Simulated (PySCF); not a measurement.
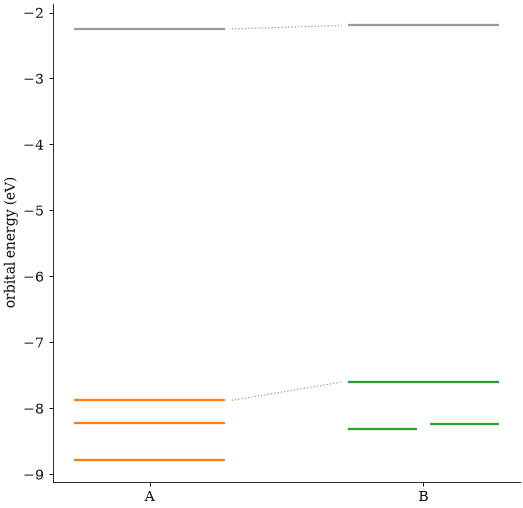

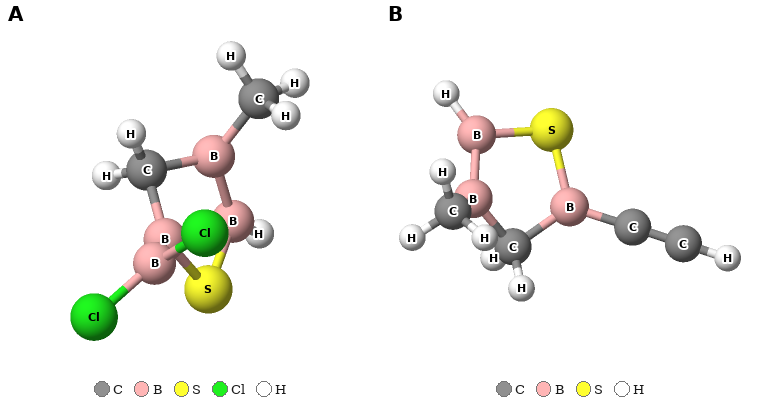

Related molecules: A is C₂H₆B₄Cl₂S, SMILES CB1BSB(B(Cl)Cl)C1; B is C₄H₇B₃S, SMILES C#CB1CB(C)BS1. Frontier orbital energies, PBE0/def2-SVPD with PySCF, at a GFN2-xTB geometry (no frequency check); drawn are at most three filled levels and, in grey, the LUMO with any level within 0.03 eV of it; dotted lines join the HOMOs and the LUMOs.

What does the change do to the frontier levels?

Answer. From A to B the HOMO rises by 0.27 eV and the LUMO rises by 0.05 eV, so the separation goes from 5.63 to 5.41 eV.

Limits of at least one run: one conformer of a flexible molecule; the tight-binding geometry is rougher than a DFT one and adds to the error.

Of two timed runs behind this (TDDFT PBE0/def2-SVPD; inputs of 15 atoms), the shorter needed 73 s of wall time and the longer 99 s, on one thread of Arm Neoverse N1. The hosts were shared with other jobs, which can slow a run.
